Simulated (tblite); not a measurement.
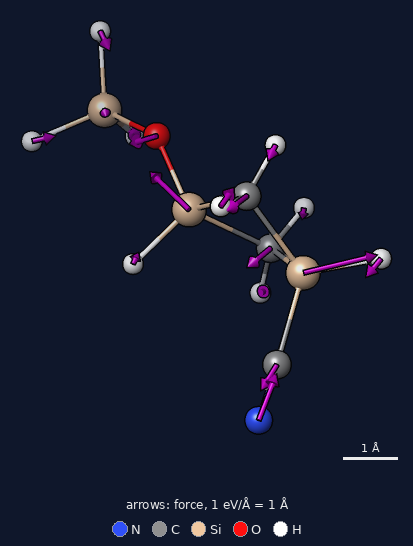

Starting geometry of C$_{3}$H$_{9}$NOSi$_{3}$ with the computed forces as purple arrows. Style: ball-and-stick. Shown from a free direction.

Method: GFN2-xTB geometry optimisation, gas phase in tblite. 

Q: What follows when this structure is relaxed?

A: It isn't relaxed: the largest force vector, on a Si atom, is 1.46 eV/Å. The final displacements have little in common with the starting forces (cosine between the two patterns 0.19). Over 210 geometry steps the energy falls by 0.399 eV. The N atom moves most after the best rigid fit: 2.40 Å. Largest moves by element: N 2.40 Å, H 2.28 Å, C 1.51 Å, Si 0.90 Å, O 0.85 Å. Near-neighbour distances that change, for instance: O–Si 1.662 → 1.621 Å, C–Si 1.886 → 1.920 Å, H–Si 1.488 → 1.459 Å, O–Si 1.643 → 1.623 Å. Among the angles between lasting bonds that change: Si–O–Si 139.7° → 151.7°, C–Si–H 112.1° → 120.9°, O–Si–H 112.0° → 103.6°. Among other motions, torsion angles change about O–Si by about 145°, O–Si by about 120°, C–Si by about 45°. Cost: 2.4 s on 1 thread of Intel(R) Xeon(R) Platinum 8559C (shared host).
